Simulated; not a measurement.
**Cl₃HSi···H₂O: density, localisation and related maps**

| atom | x (Å) | y (Å) | z (Å) |
| --- | --- | --- | --- |
| Si | -0.9191 | 0.0862 | 0.4839 |
| O | 1.7731 | -0.5113 | -0.3349 |
| Cl | -1.1992 | -0.8144 | -1.3674 |
| Cl | -0.0993 | 1.9773 | 0.2183 |
| Cl | -2.8160 | 0.3966 | 1.2561 |
| H | 1.9611 | 0.4354 | -0.4883 |
| H | -0.1701 | -0.7548 | 1.4453 |
| H | 1.4695 | -0.8150 | -1.2128 |

Level of theory: UKS PBE-D4/def2-SVP.

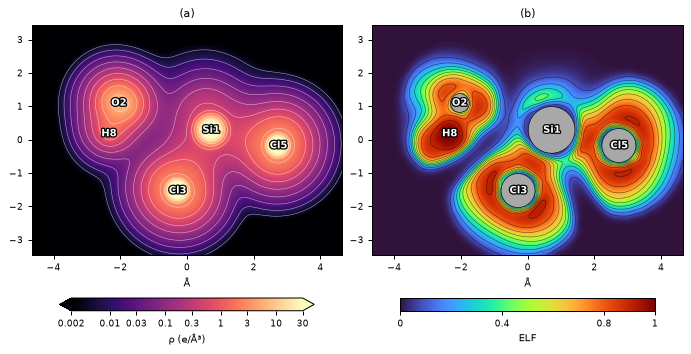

Figure 1. (a) electron density; (b) electron localisation function on the plane of atoms Cl3, Si1 and Cl5. Grey discs cover the atomic cores in the ELF map.

### Describe what can be read from this map.

- The section cuts through Si, O, Cl and H sites.
- Si1···O2 (2.88 Å): the density falls to about 0.11 e/Å³ on the way; the ELF is about 0.10 at the midpoint.
- Si–Cl (2.07 Å): the density is about 0.84 e/Å³ at the midpoint; the ELF peaks at about 0.85 between the atoms, as expected for a polar covalent bond.
- O–H (0.98 Å): the density is about 3.6 e/Å³ at the midpoint; the ELF climbs to about 1 towards the hydrogen, as it does in any bond to H; a covalent bond by its length.
- The ELF also peaks beside Cl3 and Cl5, away from the bonds: lone-pair regions.

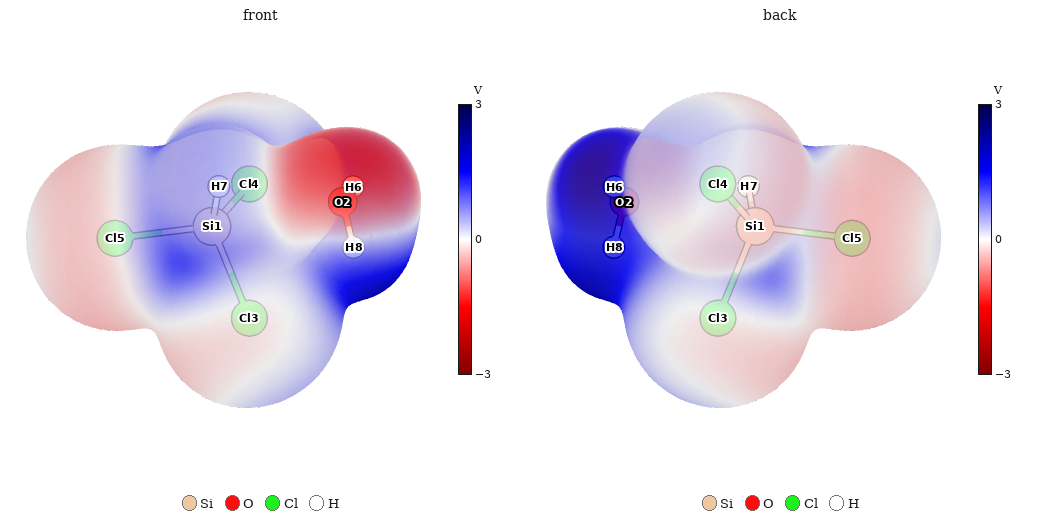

Figure 2. The electrostatic potential painted on the density surface at 0.002 e/bohr³, seen from the front and from behind; red is negative and blue positive.

### Where is the surface potential most negative and most positive?

The most negative region (about −1.3 V) lies over O2, the most positive (about +2.1 V) over H6 and H8. O2 is a likely acceptor of a hydrogen bond.

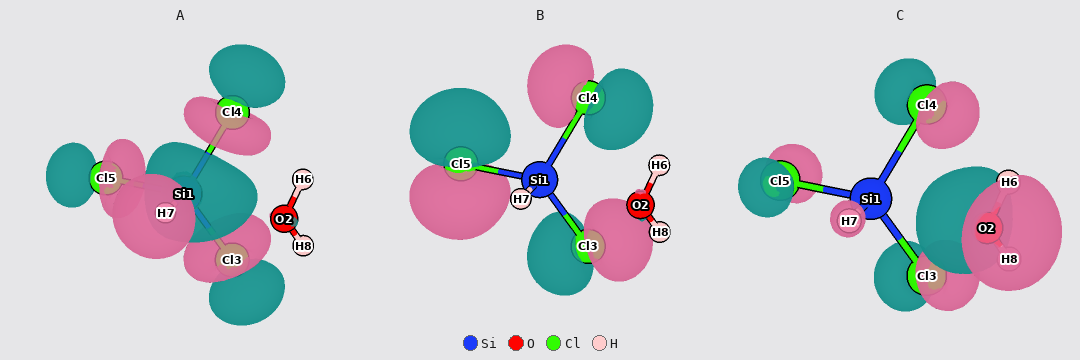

Figure 3. Three frontier orbitals at ±0.1 Å⁻³ᐟ² (teal and pink are the two phases), in no order.

### Order the three orbitals by energy and name them.

B is the HOMO−1 (−7.61 eV). It lies mainly on Cl5 (about 50 %), Cl4 (about 20 %) and Cl3 (about 20 %); largely a combination of lone pairs on Cl5, Cl4 and Cl3. C is the HOMO (−7.05 eV). It lies mainly on O2 (about 70 %), Cl3 (about 5 %) and Cl4 (about 5 %); largely a lone pair of O2. A is the LUMO (−1.00 eV). It lies mainly on Si1 (about 35 %), Cl3 (about 20 %), Cl4 (about 20 %), Cl5 (about 10 %) and H7 (about 10 %).

### What is the HOMO–LUMO gap?

6.05 eV between the orbital energies.

Time and hardware: the PBE-D4/def2-SVP relaxation behind this (8 atoms in its input) took 68 s on 4 threads of Arm Neoverse N1, with a peak memory of 0.18 GiB. The command was `dft run input.yaml --threads 4 --pin off --max-ram 5120MiB --backend cpu --events-out ev --progress --plain --runs-dir out`. The host was shared with other jobs. The program was a development build.
